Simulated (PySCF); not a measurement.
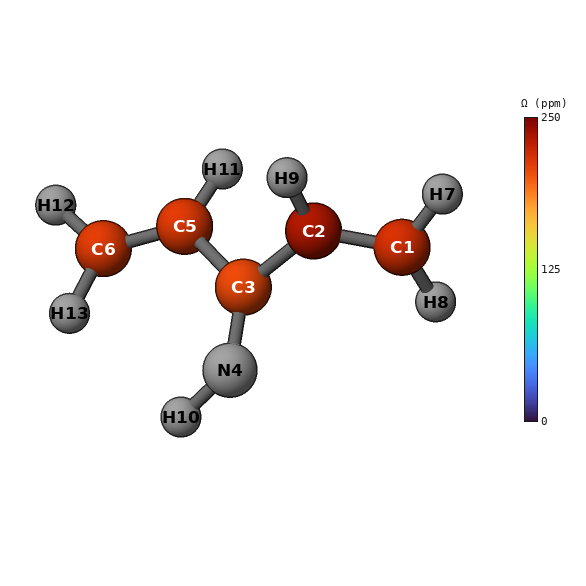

The C atoms are coloured by the span of their shielding tensor. Geometry: a frame of a GFN2-xTB molecular-dynamics simulation, not a minimum. Method: GIAO PBE0/pcSseg-1 NMR shielding, non-relativistic, gas phase (PySCF 2.14.0). Principal shieldings σ11 ≤ σ22 ≤ σ33, span Ω = σ33 − σ11, skew κ = 3(σiso − σ22)/Ω.

Give the shielding tensors of the C atoms.

| atom | σ11 | σ22 | σ33 | σiso | Ω | κ |
| --- | --- | --- | --- | --- | --- | --- |
| C1 | −53.7 | 67.8 | 164.6 | 59.6 | 218.3 | −0.11 |
| C2 | −91.5 | 51.3 | 141.3 | 33.7 | 232.8 | −0.23 |
| C3 | −86.6 | 11.8 | 120.2 | 15.1 | 206.9 | 0.05 |
| C5 | −61.2 | 54.1 | 152.5 | 48.4 | 213.7 | −0.08 |
| C6 | −45.0 | 54.7 | 167.2 | 58.9 | 212.2 | 0.06 |

Shieldings and span in ppm.

Time and hardware: the PBE0/pcSseg-1 NMR shielding run behind this (13 atoms in its input) took 29 s of wall time on one thread (processor not recorded).
